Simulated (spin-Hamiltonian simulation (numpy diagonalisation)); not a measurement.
# Zeeman diagram of Cr³⁺

Levels of a spin Hamiltonian for Cr³⁺ with the field along y. Spin S = 3/2; g = 1.9777, 1.9781 and 1.9797 along x, y and z; D = 4970 MHz; E = 1610 MHz.

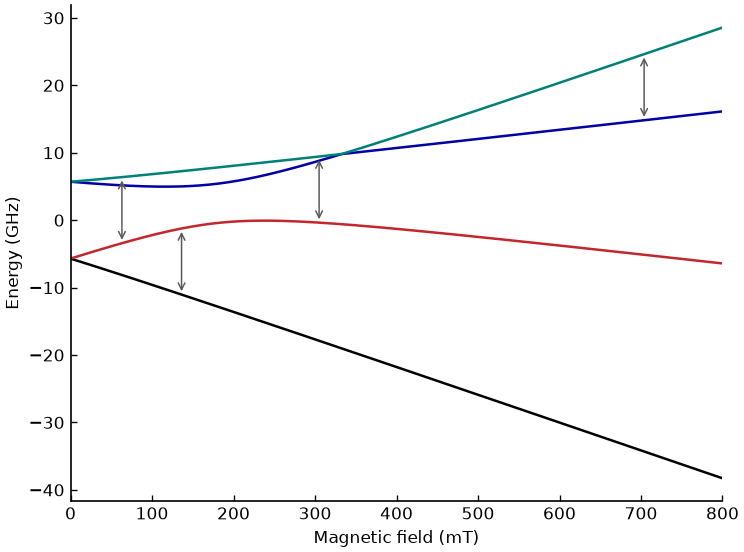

The diagram has 4 levels: 2S + 1 = 4 for the electron spin; the nucleus is left out. At zero field they fall into two groups, 11400 MHz apart. The splitting is the zero-field splitting of the electron spin. Arrows mark the allowed transitions at 9.8 GHz: 63.1 mT, 136.3 mT, 305.0 mT and 703.8 mT. Levels 2 and 3, counted from below, come closest at 177 mT, where 5820 MHz still part them. Levels 3 and 4, counted from below, cross at 333 mT.

Values given without a source come from calculations.
